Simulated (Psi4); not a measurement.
## C2H7Si: single-point calculation

C2H7Si, multiplicity 2, computed with M06-L/aug-cc-pVDZ, UKS (Psi4 1.11).

The geometry comes from this level: PBE0-D4/def2-TZVP.

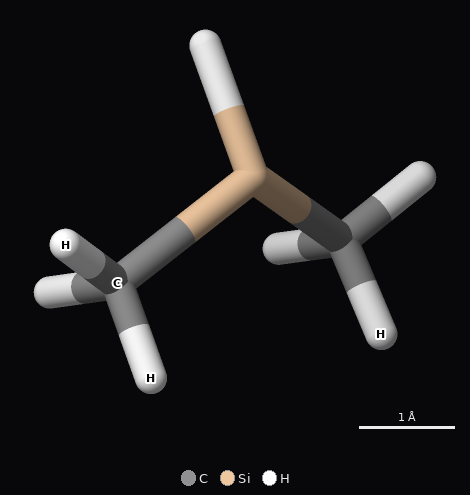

**Figure 1.** The input geometry (stick view, seen at a tilt).

## Results in brief

| quantity | value |
| --- | --- |
| outcome | converged |
| total energy | −369.865465 hartree |
| basis functions | 136 |
| ⟨S²⟩ | 0.753 |
| dipole moment | 0.87 D |
| hardware | 1 thread of AMD EPYC (Zen 5), 16 GiB of memory available, shared host |
| wall time | 85 s |
| peak memory | 1.4 GiB |

## The input (c2h7si.py)
```python
import psi4

psi4.set_memory(1600000000)
psi4.set_num_threads(1)
psi4.core.set_output_file('psi4.out', False)

m = psi4.geometry("""
0 2
C     -2.01312524     1.37761034    -1.65577803
Si     1.09509629     1.27821075     0.04969980
C      1.40784596    -1.63140056     2.05375435
H     -2.21797155    -0.27155364    -2.88939124
H     -2.16449230     3.07137187    -2.82419569
H     -3.58877888     1.37553165    -0.32200933
H      3.22595147     1.42107405    -1.79939722
H     -0.08220309    -1.71020214     3.48049758
H      3.22784119    -1.67165173     3.02469564
H      1.26668342    -3.33536661     0.88741539
units au
symmetry c1
""")

psi4.set_options({
    'basis': 'aug-cc-pVDZ',
    'reference': 'uks',
    'puream': True,
    'scf_type': 'df',
    'dft_radial_points': 99,
    'dft_spherical_points': 590,
    'df_basis_scf': 'def2-universal-jkfit',
    'maxiter': 100,
})

e_tot = psi4.energy("m06-l", molecule=m)
print(f'total energy {e_tot:.8f} hartree = {e_tot * 27.211386:.5f} eV')
```

Launched with:
```bash
python c2h7si.py
```

## What the program printed
```
=> Loading Basis Set <=

    Name: AUG-CC-PVDZ
    Role: ORBITAL
    Keyword: BASIS

         ---------------------------------------------------------
                                   SCF
                              UKS Reference
                        1 Threads,   1525 MiB Core
         ---------------------------------------------------------

  ==> Geometry <==

    Molecular point group: c1
    Full point group: C1

    Geometry (in Bohr), charge = 0, multiplicity = 2:

       Center              X                  Y                   Z               Mass
    ------------   -----------------  -----------------  -----------------  -----------------
         C           -2.403398621383     0.842552771819    -1.752680487103    12.000000000000
         SI           0.704822908617     0.743153181819    -0.047202657103    27.976926534650
         C            1.017572578617    -2.166458128181     1.956851892897    12.000000000000
         H           -2.608244931383    -0.806611208181    -2.986293697103     1.007825032230
         H           -2.554765681383     2.536314301819    -2.921098147103     1.007825032230
         H           -3.979052261383     0.840474081819    -0.418911787103     1.007825032230
         H            2.835678088617     0.886016481819    -1.896299677103     1.007825032230
         H           -0.472476471383    -2.245259708181     3.383595122897     1.007825032230
         H            2.837567808617    -2.206709298181     2.927793182897     1.007825032230
         H            0.876410038617    -3.870424178181     0.790512932897     1.007825032230

  Running in c1 symmetry.

  Rotational constants: A =      0.63577  B =      0.19919  C =      0.16459 [cm^-1]
  Rotational constants: A =  19059.79122  B =   5971.48365  C =   4934.15701 [MHz]
  Nuclear repulsion =  105.428084918685201

  Charge       = 0
  Multiplicity = 2
  Electrons    = 33
  Nalpha       = 17
  Nbeta        = 16

  ==> Algorithm <==

  SCF Algorithm Type is DF.
  DIIS enabled.
  MOM disabled.
  Fractional occupation disabled.
  Guess Type is SAD.
  Energy threshold   = 1.00e-06
  Density threshold  = 1.00e-06
  Integral threshold = 1.00e-12

  ==> Primary Basis <==

  Basis Set: AUG-CC-PVDZ
    Blend: AUG-CC-PVDZ
    Number of shells: 64
    Number of basis functions: 136
    Number of Cartesian functions: 142
    Spherical Harmonics?: true
    Max angular momentum: 2

  ==> DFT Potential <==

   => LibXC <=

    Version 7.1.2

   => Composite Functional: M06-L <=

    M06-L Meta-GGA XC Functional

    Deriv               =              1
    GGA                 =           TRUE
    Meta                =           TRUE

    Exchange Hybrid     =          FALSE
    MP2 Hybrid          =          FALSE

   => Exchange Functionals <=

    1.0000   XC_MGGA_X_M06_L

   => Correlation Functionals <=

    1.0000   XC_MGGA_C_M06_L

   => LibXC Density Thresholds  <==

    XC_MGGA_C_M06_L:  1.00E-12
    XC_MGGA_X_M06_L:  1.00E-15

   => Molecular Quadrature <=

    Radial Scheme          =       TREUTLER
    Pruning Scheme         =           NONE
    Nuclear Scheme         =       TREUTLER

    Blocking Scheme        =         OCTREE
    BS radius alpha        =              1
    Pruning alpha          =              1
    Radial Points          =             99
    Spherical Points       =            590
    Total Points           =         557203
    Total Blocks           =           3923
    Max Points             =            256
    Max Functions          =            136
    Weights Tolerance      =       1.00E-15

   => Loading Basis Set <=

    Name: DEF2-UNIVERSAL-JKFIT
    Role: JKFIT
    Keyword: DF_BASIS_SCF

  ==> Integral Setup <==

  DFHelper Memory: AOs need 0.061 GiB; user supplied 0.061 GiB.
  SCF_SUBTYPE=INCORE selected. In-core MEM_DF algorithm will be used.
  Using in-core AOs.

  ==> MemDFJK: Density-Fitted J/K Matrices <==

    J tasked:                   Yes
    K tasked:                    No
    wK tasked:                   No
    Memory [MiB]:                62
    Algorithm:                 Core
    Schwarz Cutoff:           1E-12
    Mask sparsity (%):       0.0000
    Fitting Condition:        1E-10

   => Auxiliary Basis Set <=

  Basis Set: DEF2-UNIVERSAL-JKFIT
    Blend: DEF2-UNIVERSAL-JKFIT
    Number of shells: 130
    Number of basis functions: 404
    Number of Cartesian functions: 473
    Spherical Harmonics?: true
    Max angular momentum: 4

  Cached 20.0% of DFT collocation blocks in 1.024 [GiB].

  Minimum eigenvalue in the overlap matrix is 3.2199108206E-04.
  Reciprocal condition number of the overlap matrix is 2.7322626981E-05.
    Using symmetric orthogonalization.

  ==> Pre-Iterations <==

  SCF Guess: Superposition of Atomic Densities via on-the-fly atomic UHF (no occupation information).

   -------------------------
    Irrep   Nso     Nmo
   -------------------------
     A        136     136
   -------------------------
    Total     136     136
   -------------------------

  ==> Iterations <==

                           Total Energy        Delta E     RMS |[F,P]|

   @DF-UKS iter SAD:  -369.09727570870734   -3.69097e+02   0.00000e+00
   @DF-UKS iter   1:  -369.27783148232095   -1.80556e-01   7.64659e-03 ADIIS/DIIS
   @DF-UKS iter   2:  -368.62750854261930    6.50323e-01   1.00192e-02 ADIIS/DIIS
   @DF-UKS iter   3:  -369.85534852572442   -1.22784e+00   8.09763e-04 ADIIS/DIIS
   @DF-UKS iter   4:  -369.86358929800269   -8.24077e-03   3.66907e-04 ADIIS/DIIS
   @DF-UKS iter   5:  -369.86540898490955   -1.81969e-03   6.27158e-05 DIIS
   @DF-UKS iter   6:  -369.86546218445346   -5.31995e-05   1.16077e-05 DIIS
   @DF-UKS iter   7:  -369.86546447519288   -2.29074e-06   3.58892e-06 DIIS
   @DF-UKS iter   8:  -369.86546472509633   -2.49903e-07   1.43632e-06 DIIS
   @DF-UKS iter   9:  -369.86546475245700   -2.73607e-08   4.76420e-07 DIIS
  Energy and wave function converged.

  ==> Post-Iterations <==

   Electrons on quadrature grid:
      Nalpha   =   17.0000029458 ; deviation = 2.946e-06
      Nbeta    =   16.0000015048 ; deviation = 1.505e-06
      Ntotal   =   33.0000044506 ; deviation = 4.451e-06

   @Spin Contamination Metric:   3.053688147E-03
   @S^2 Expected:                7.500000000E-01
   @S^2 Observed:                7.530536881E-01
   @S   Expected:                5.000000000E-01
   @S   Observed:                5.000000000E-01

    Orbital Energies [Eh]
    ---------------------

    Alpha Occupied:

       1A    -65.830959     2A    -10.043508     3A    -10.043508
       4A     -5.236523     5A     -3.548977     6A     -3.544950
       7A     -3.544707     8A     -0.676603     9A     -0.652729
      10A     -0.450854    11A     -0.381549    12A     -0.379553
      13A     -0.364542    14A     -0.363406    15A     -0.293304
      16A     -0.286319    17A     -0.165945

    Alpha Virtual:

      18A     -0.011491    19A      0.002404    20A      0.003853
      21A      0.010977    22A      0.031146    23A      0.031966
      24A      0.037485    25A      0.041342    26A      0.042310
      27A      0.052744    28A      0.083517    29A      0.087091
      30A      0.090228    31A      0.094856    32A      0.102800
      33A      0.114563    34A      0.121952    35A      0.127066
      36A      0.129183    37A      0.131625    38A      0.141286
      39A      0.147698    40A      0.152472    41A      0.156957
      42A      0.158337    43A      0.188306    44A      0.226346
      45A      0.252604    46A      0.255722    47A      0.284304
      48A      0.288431    49A      0.305443    50A      0.320733
      51A      0.324877    52A      0.331563    53A      0.334286
      54A      0.344824    55A      0.350216    56A      0.364734
      57A      0.379029    58A      0.388447    59A      0.388538
      60A      0.404269    61A      0.404742    62A      0.428843
      63A      0.435840    64A      0.450078    65A      0.451732
      66A      0.456681    67A      0.471999    68A      0.475293
      69A      0.485497    70A      0.503946    71A      0.515240
      72A      0.551010    73A      0.561062    74A      0.570371
      75A      0.576437    76A      0.592495    77A      0.596992
      78A      0.624442    79A      0.641462    80A      0.661300
      81A      0.671302    82A      0.693423    83A      0.699877
      84A      0.725484    85A      0.726560    86A      0.791118
      87A      0.803926    88A      0.824643    89A      0.844575
      90A      0.848690    91A      0.872848    92A      0.889076
      93A      0.896254    94A      0.974102    95A      0.993519
      96A      0.995024    97A      1.137204    98A      1.169189
      99A      1.184422   100A      1.192406   101A      1.261128
     102A      1.294977   103A      1.314372   104A      1.482513
     105A      1.535695   106A      1.572865   107A      1.590257
     108A      1.644420   109A      1.671586   110A      1.754484
     111A      1.780271   112A      1.784288   113A      1.816897
     114A      1.819202   115A      1.836756   116A      1.865385
     117A      1.892281   118A      1.910715   119A      1.918261
     120A      1.928353   121A      1.952365   122A      1.953686
     123A      1.968503   124A      2.120484   125A      2.183531
     126A      2.235575   127A      2.292376   128A      2.312908
     129A      2.333370   130A      2.369104   131A      2.570922
     132A      2.586705   133A      2.638358   134A      2.652991
     135A      2.662714   136A      2.728125

    Beta Occupied:

       1A    -65.827728     2A    -10.043091     3A    -10.043091
       4A     -5.233869     5A     -3.542611     6A     -3.542457
       7A     -3.541441     8A     -0.672307     9A     -0.650574
      10A     -0.431320    11A     -0.378833    12A     -0.373832
      13A     -0.362516    14A     -0.360790    15A     -0.287277
      16A     -0.281750

    Beta Virtual:

      17A     -0.099184    18A      0.001465    19A      0.014593
      20A      0.026185    21A      0.032927    22A      0.048791
      23A      0.050185    24A      0.055834    25A      0.065095
      26A      0.065192    27A      0.092116    28A      0.097312
      29A      0.104654    30A      0.105299    31A      0.113819
      32A      0.123932    33A      0.130036    34A      0.136441
      35A      0.139955    36A      0.142166    37A      0.149315
      38A      0.149967    39A      0.151214    40A      0.158204
      41A      0.160144    42A      0.169331    43A      0.189800
      44A      0.219391    45A      0.252229    46A      0.257704
      47A      0.289262    48A      0.291855    49A      0.310325
      50A      0.317994    51A      0.320368    52A      0.341200
      53A      0.341610    54A      0.344072    55A      0.354274
      56A      0.374058    57A      0.374080    58A      0.382508
      59A      0.389707    60A      0.402099    61A      0.411352
      62A      0.425290    63A      0.433618    64A      0.448740
      65A      0.454421    66A      0.461650    67A      0.471712
      68A      0.474641    69A      0.481034    70A      0.504530
      71A      0.528276    72A      0.549179    73A      0.558290
      74A      0.567300    75A      0.575998    76A      0.583341
      77A      0.593732    78A      0.622242    79A      0.638542
      80A      0.653426    81A      0.682754    82A      0.701216
      83A      0.701600    84A      0.725653    85A      0.731050
      86A      0.801096    87A      0.803192    88A      0.825286
      89A      0.857414    90A      0.859026    91A      0.877352
      92A      0.892111    93A      0.893931    94A      0.973082
      95A      0.994155    96A      1.000599    97A      1.128131
      98A      1.168576    99A      1.188607   100A      1.196753
     101A      1.257058   102A      1.291958   103A      1.313375
     104A      1.481348   105A      1.535430   106A      1.571478
     107A      1.586547   108A      1.644920   109A      1.671943
     110A      1.752944   111A      1.775032   112A      1.781038
     113A      1.817507   114A      1.818501   115A      1.834715
     116A      1.865065   117A      1.893163   118A      1.910509
     119A      1.916840   120A      1.928421   121A      1.953587
     122A      1.955894   123A      1.964394   124A      2.131027
     125A      2.186843   126A      2.234963   127A      2.294627
     128A      2.315004   129A      2.337293   130A      2.372754
     131A      2.573042   132A      2.588984   133A      2.637269
     134A      2.655163   135A      2.662217   136A      2.728766

    Final Occupation by Irrep:
              A
    DOCC [    16 ]
    SOCC [     1 ]
    NA   [    17 ]
    NB   [    16 ]

  @DF-UKS Final Energy:  -369.86546475245700

   => Energetics <=

    Nuclear Repulsion Energy =            105.4280849186852009
    One-Electron Energy =                -717.1703653780471086
    Two-Electron Energy =                 276.2652069934694055
    DFT Exchange-Correlation Energy =     -34.3883912865644419
    Empirical Dispersion Energy =           0.0000000000000000
    VV10 Nonlocal Energy =                  0.0000000000000000
    Total Energy =                       -369.8654647524570009

  UHF NO Occupations:
  HONO-2 :   15  A 1.9997170
  HONO-1 :   16  A 1.9991154
  HONO-0 :   17  A 1.0000000
  LUNO+0 :   18  A 0.0008846
  LUNO+1 :   19  A 0.0002830
  LUNO+2 :   20  A 0.0002299
  LUNO+3 :   21  A 0.0000857

Computation Completed

Properties will be evaluated at   0.000000,   0.000000,   0.000000 [a0]

Properties computed using the SCF density matrix

 Multipole Moments:

 ------------------------------------------------------------------------------------
     Multipole            Electronic (a.u.)      Nuclear  (a.u.)        Total (a.u.)
 ------------------------------------------------------------------------------------

 L = 1.  Multiply by 2.5417464519 to convert [e a0] to [Debye]
 Dipole X            :          1.2843592           -1.5123189           -0.2279597
 Dipole Y            :          2.1505461           -2.4054871           -0.2549410
 Dipole Z            :          0.5599053           -0.5565108            0.0033945
 Magnitude           :                                                    0.3420118

 ------------------------------------------------------------------------------------

	total time  =         83 seconds =       1.38 minutes
```

## Standard output
```
total energy -369.86546475 hartree = -10064.55193 eV
```
